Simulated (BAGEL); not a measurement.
**H2O2 (hydrogen peroxide): HF/3-21G (density fitting with qzvpp-jkfit)**

What is the energy change on altering one bond length of H2O2 (hydrogen peroxide) at HF/3-21G (density fitting with qzvpp-jkfit)? 

The calculation is run with BAGEL 1.2.2.

2 further runs of the same task are left out: 2 set aside as unsound or not needed.

### 1 The structure to begin with

H2O2 has 4 atoms, charge 0, and is taken as a singlet. As SMILES, `OO`. The coordinates come from a PBE0-D4/def2-TZVP relaxation.

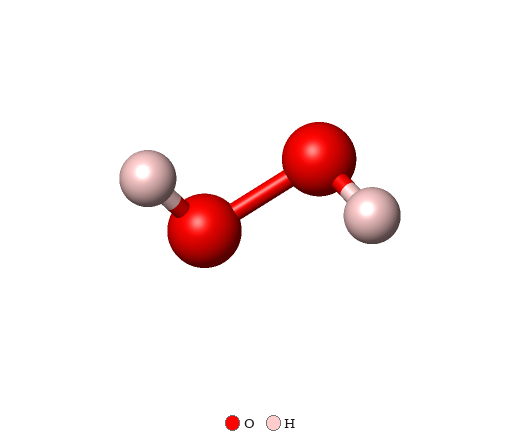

Viewed from a chosen angle; oxygen red, hydrogen pink.

### 2 A single-point energy at HF/3-21G (density fitting with qzvpp-jkfit)

File input.json:

```json
{ "bagel" : [

{
  "title" : "molecule",
  "basis" : "3-21g",
  "df_basis" : "qzvpp-jkfit",
  "angstrom" : true,
  "geometry" : [
    { "atom" : "O", "xyz" : [   -0.486800,   -0.581100,    0.030600 ] },
    { "atom" : "O", "xyz" : [    0.048300,    0.728400,    0.206900 ] },
    { "atom" : "H", "xyz" : [    0.186400,   -1.117000,    0.467400 ] },
    { "atom" : "H", "xyz" : [    0.252100,    0.969800,   -0.704900 ] }
  ]
},
{
  "title" : "hf"
},
{
  "title" : "print",
  "file" : "orbitals.molden",
  "orbitals" : true
}

]}
```

Launch:

```bash
$ BAGEL_NUM_THREADS=1 BAGEL input.json > input.out
```

Output:

```text
* using 1 threads per process

  ===============================================================
  ===============================================================

  *** Geometry ***

  { "atom" : "O", "xyz" : [     -0.919919,     -1.098120,      0.057826 ] },
  { "atom" : "O", "xyz" : [      0.091274,      1.376477,      0.390984 ] },
  { "atom" : "H", "xyz" : [      0.352245,     -2.110824,      0.883258 ] },
  { "atom" : "H", "xyz" : [      0.476400,      1.832656,     -1.332068 ] },

  Number of auxiliary basis functions:      190

  Since a DF basis is specified, we compute 2- and 3-index integrals:
    o Being stored without compression. Storage requirement is 0.001 GB

  Number of basis functions:       22
  Number of electrons      :       18

    * METHOD: MOLECULE                             0.02

  *** RHF ***

  === Nuclear Repulsion ===
    37.2831187737

      * DIIS with orbital gradients will be used.

  === RHF iteration (3-21g) ===
      0       -149.89731647          0.03269574           0.00
      1       -149.93803279          0.01032239           0.00
      2       -149.94241280          0.00212469           0.00
      3       -149.94265274          0.00034636           0.00
      4       -149.94266451          0.00007430           0.00
      5       -149.94266542          0.00002767           0.00
      6       -149.94266559          0.00000823           0.00
      7       -149.94266561          0.00000212           0.00
      8       -149.94266561          0.00000057           0.00
      9       -149.94266561          0.00000017           0.00
     10       -149.94266561          0.00000004           0.00
     11       -149.94266561          0.00000002           0.00
     12       -149.94266561          0.00000000           0.00
    * SCF iteration converged.

    * Permanent dipole moment:
           (   -0.756691,     0.254071,     0.409818) a.u.

    * METHOD: HF                                   0.04

    * METHOD: PRINT                                0.00

  ===============================================================
```

Run time: 0.22 s. Hardware: 1 thread of Arm Neoverse V2, shared host.

### 3 The distorted shape at the same level

File calc.json:

```json
{ "bagel": [

{
  "title": "molecule",
  "basis": "3-21g",
  "df_basis": "qzvpp-jkfit",
  "angstrom": true,
  "geometry": [
    { "atom": "O", "xyz": [      -1.025388,      -0.152357,      -0.318858 ] },
    { "atom": "O", "xyz": [      -0.490288,       1.157143,      -0.142558 ] },
    { "atom": "H", "xyz": [       0.186400,      -1.117000,       0.467400 ] },
    { "atom": "H", "xyz": [      -0.286488,       1.398543,      -1.054358 ] }
  ]
},

{ "title": "hf" },

{ "title": "print", "file": "orbitals.molden", "orbitals": true }

]}
```

Launch:

```bash
$ BAGEL_NUM_THREADS=1 BAGEL calc.json > calc.out
```

Output:

```text
* using 1 threads per process

  ===============================================================
  ===============================================================

  *** Geometry ***

  { "atom" : "O", "xyz" : [     -1.937702,     -0.287913,     -0.602554 ] },
  { "atom" : "O", "xyz" : [     -0.926510,      2.186683,     -0.269396 ] },
  { "atom" : "H", "xyz" : [      0.352245,     -2.110824,      0.883258 ] },
  { "atom" : "H", "xyz" : [     -0.541384,      2.642863,     -1.992448 ] },

  Number of auxiliary basis functions:      190

  Since a DF basis is specified, we compute 2- and 3-index integrals:
    o Being stored without compression. Storage requirement is 0.001 GB

  Number of basis functions:       22
  Number of electrons      :       18

    * METHOD: MOLECULE                             0.02

  *** RHF ***

  === Nuclear Repulsion ===
    34.7526964789

      * DIIS with orbital gradients will be used.

  === RHF iteration (3-21g) ===
      0       -149.68443618          0.04187538           0.00
      1       -149.75388660          0.02892803           0.00
      2       -149.78645662          0.00521692           0.00
      3       -149.78798839          0.00271675           0.00
      4       -149.78843552          0.00056855           0.00
      5       -149.78847261          0.00018667           0.00
      6       -149.78847742          0.00004744           0.00
      7       -149.78847786          0.00001930           0.00
      8       -149.78847796          0.00001183           0.00
      9       -149.78847800          0.00000634           0.00
     10       -149.78847801          0.00000264           0.00
     11       -149.78847801          0.00000145           0.00
     12       -149.78847801          0.00000059           0.00
     13       -149.78847801          0.00000021           0.00
     14       -149.78847801          0.00000010           0.00
     15       -149.78847801          0.00000006           0.00
     16       -149.78847801          0.00000003           0.00
     17       -149.78847801          0.00000001           0.00
     18       -149.78847801          0.00000001           0.00
    * SCF iteration converged.

    * Permanent dipole moment:
           (   -0.678231,     0.161203,     0.464479) a.u.

    * METHOD: HF                                   0.05

    * METHOD: PRINT                                0.00

  ===============================================================
```

Run time: 0.24 s. Hardware: 1 thread of Arm Neoverse V2, shared host.

### 4 What came out

Level: HF/3-21G (density fitting with qzvpp-jkfit).

| quantity | value |
| --- | --- |
| first shape: total energy | -149.94267 Eh |
| first shape: dipole moment | 2.28 D |
| first shape: HOMO energy | -12.54 eV |
| first shape: LUMO energy | 6.97 eV |
| first shape: HOMO–LUMO gap | 19.51 eV |
| distorted shape: total energy | -149.78848 Eh |
| distorted shape: dipole moment | 2.13 D |
| distorted shape: HOMO energy | -11.06 eV |
| distorted shape: LUMO energy | 0.92 eV |
| distorted shape: HOMO–LUMO gap | 11.98 eV |
| energy change with the O1–H3 bond stretched from 0.965 to 1.737 Å | 4.196 eV |

With the O1–H3 bond stretched from 0.965 to 1.737 Å the energy rises by 4.20 eV (97 kcal/mol). The first shape isn't relaxed at this level, so the change isn't measured from a minimum. A restricted reference can't describe the breaking bond well at this length.
